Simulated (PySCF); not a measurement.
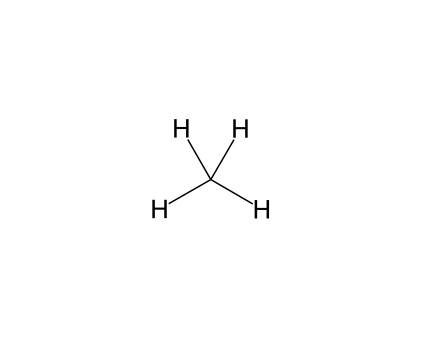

A structural formula.

Question: Give its SMILES.

Answer: C

Question: What is the molecular formula?

Answer: CH4.

Question: An optimisation with PBE0/def2-TZVP gave a structure of which point group?

Answer: Td.

The parts below concern this one geometry. Atoms keep their numbers from picture to picture. The geometry was computed by an optimisation with PBE0/def2-TZVP.

**Shape**

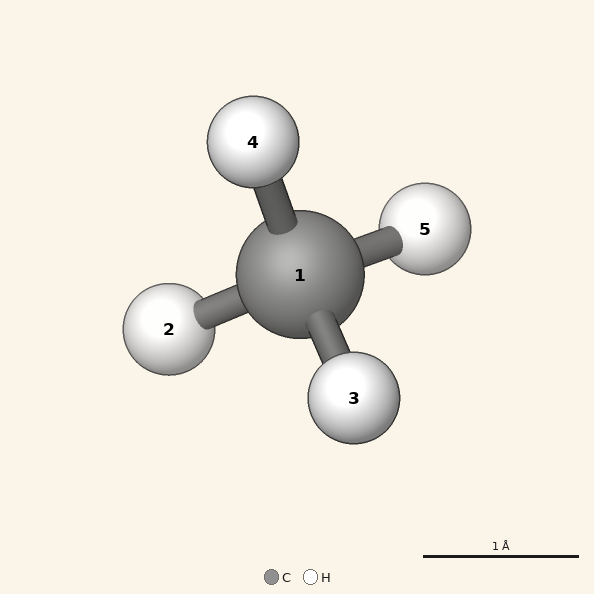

Give these bond angles: H2–C1–H3.

| angle | degrees |
| --- | --- |
| H2–C1–H3 | 109.5 |

**Vibrations**

Harmonic vibrations computed with RKS-based PBE0, C def2-TZVP, H def2-TZVP; non-relativistic; density fitting (PySCF 2.14.0) at a stationary point of the same level.

Question: How many vibrational modes are there, and where do they lie?

Answer: 9 modes: 1327, 1327, 1327, 1552, 1552, 3048, 3169, 3169, 3169 cm⁻¹.

**Thermal motion**

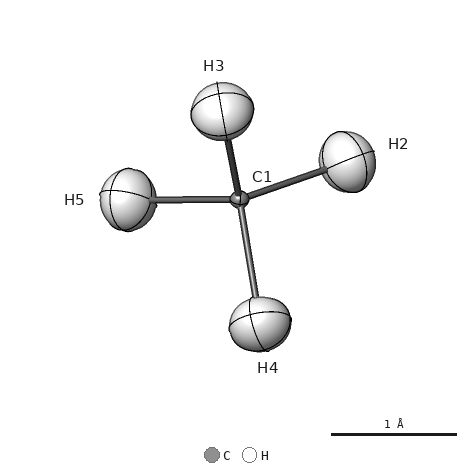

Displacement ellipsoids at the 50 % level, enlarged 2 times, from the internal vibrations of the free molecule (harmonic, no overall translation or rotation; no half-axis is drawn under 0.075 Å). Vibrations computed with RKS-based PBE0, C def2-TZVP, H def2-TZVP; non-relativistic; density fitting (PySCF 2.14.0). Temperature: 100 K.

List U_eq and the three principal root-mean-square amplitudes for each kind of atom.

```
          atom  U_eq (Å²)   rms amplitudes (Å)
            C1    0.00021  0.014, 0.014, 0.014
H2, H3, H4, H5     0.0061  0.071, 0.081, 0.081
```

**Charges**

The questions are on atomic polar tensor charges. Properties computed with RKS-based PBE0, C def2-TZVP, H def2-TZVP; non-relativistic; density fitting (PySCF 2.14.0).

Give the atomic polar tensor charges atom by atom.

```json
{"atom": "C1", "value (e)": "−0.03"}
{"atom": "H2", "value (e)": "0.01"}
{"atom": "H3", "value (e)": "0.01"}
{"atom": "H4", "value (e)": "0.01"}
{"atom": "H5", "value (e)": "0.01"}
```

The PySCF run behind this (5 atoms in its input) took 5.3 s (wall time) on 2 threads of Arm Neoverse V2. The host was shared, so the time is rough.
